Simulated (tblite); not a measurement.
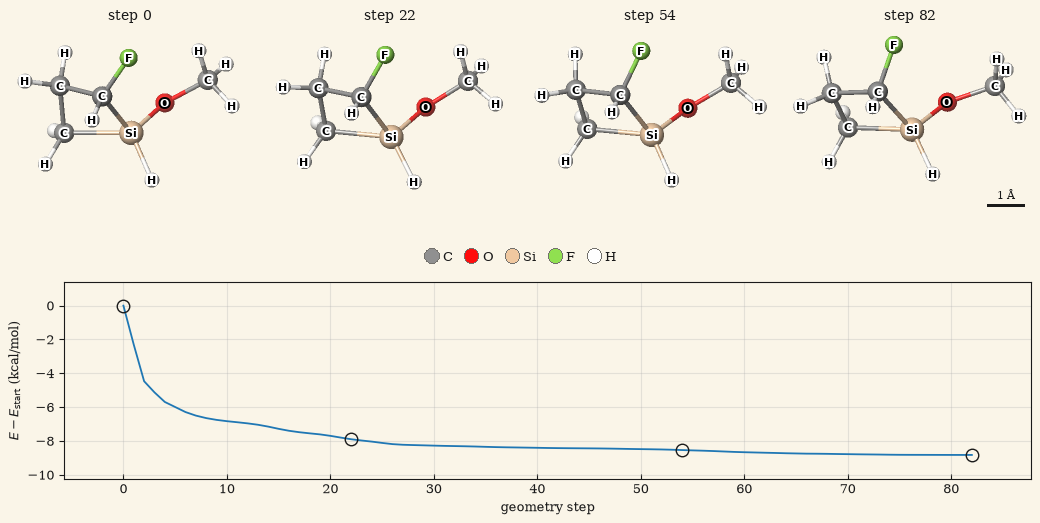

Frames of a relaxation of C₄H₉FOSi, marked on the history of the run. Style: ball-and-stick. Shown from a free direction.

Theory: GFN2-xTB geometry optimisation, gas phase in tblite 0.8.0. 

What happens along the run?

Answer. After 82 geometry steps the energy has fallen by 8.82 kcal/mol. An H atom moves most after the best rigid fit: 0.74 Å. Largest moves by element: H 0.74 Å, F 0.56 Å, C 0.34 Å, O 0.21 Å, Si 0.17 Å. Among the contacts that change: O–Si 1.654 → 1.612 Å, C–F 1.358 → 1.390 Å, C–O 1.429 → 1.402 Å, C–Si 1.918 → 1.936 Å. Bond angles that change, for instance: C–O–Si 118.4° → 130.5°, Si–C–H 110.7° → 118.4°, F–C–H 112.1° → 105.0°. Among other motions, torsion angles change about C–C by about 25°, C–C by about 25°, C–Si by about 20°. Cost: 0.86 s on 1 thread of Arm Neoverse N1 (shared host). From step 0 to 22: H atoms move most (0.25 Å), energy −7.89 kcal/mol. From step 22 to 54: an H atom moves most (0.28 Å), energy −0.64 kcal/mol. From step 54 to 82: H atoms move most (0.36 Å), energy −0.29 kcal/mol.

```json
{"step": "0", "E − E(0), kcal/mol": "0.00"}
{"step": "1", "E − E(0), kcal/mol": "-2.31"}
{"step": "2", "E − E(0), kcal/mol": "-4.47"}
{"step": "3", "E − E(0), kcal/mol": "-5.12"}
{"step": "4", "E − E(0), kcal/mol": "-5.69"}
{"step": "5", "E − E(0), kcal/mol": "-5.99"}
{"step": "6", "E − E(0), kcal/mol": "-6.29"}
{"step": "7", "E − E(0), kcal/mol": "-6.50"}
{"step": "8", "E − E(0), kcal/mol": "-6.65"}
{"step": "9", "E − E(0), kcal/mol": "-6.75"}
{"step": "10", "E − E(0), kcal/mol": "-6.83"}
{"step": "14", "E − E(0), kcal/mol": "-7.15"}
{"step": "18", "E − E(0), kcal/mol": "-7.55"}
{"step": "21", "E − E(0), kcal/mol": "-7.80"}
{"step": "25", "E − E(0), kcal/mol": "-8.11"}
{"step": "29", "E − E(0), kcal/mol": "-8.25"}
{"step": "33", "E − E(0), kcal/mol": "-8.31"}
{"step": "37", "E − E(0), kcal/mol": "-8.37"}
{"step": "40", "E − E(0), kcal/mol": "-8.40"}
{"step": "44", "E − E(0), kcal/mol": "-8.43"}
{"step": "48", "E − E(0), kcal/mol": "-8.46"}
{"step": "52", "E − E(0), kcal/mol": "-8.50"}
{"step": "55", "E − E(0), kcal/mol": "-8.55"}
{"step": "59", "E − E(0), kcal/mol": "-8.64"}
{"step": "63", "E − E(0), kcal/mol": "-8.71"}
{"step": "67", "E − E(0), kcal/mol": "-8.75"}
{"step": "71", "E − E(0), kcal/mol": "-8.79"}
{"step": "74", "E − E(0), kcal/mol": "-8.81"}
{"step": "78", "E − E(0), kcal/mol": "-8.82"}
{"step": "82", "E − E(0), kcal/mol": "-8.82"}
```
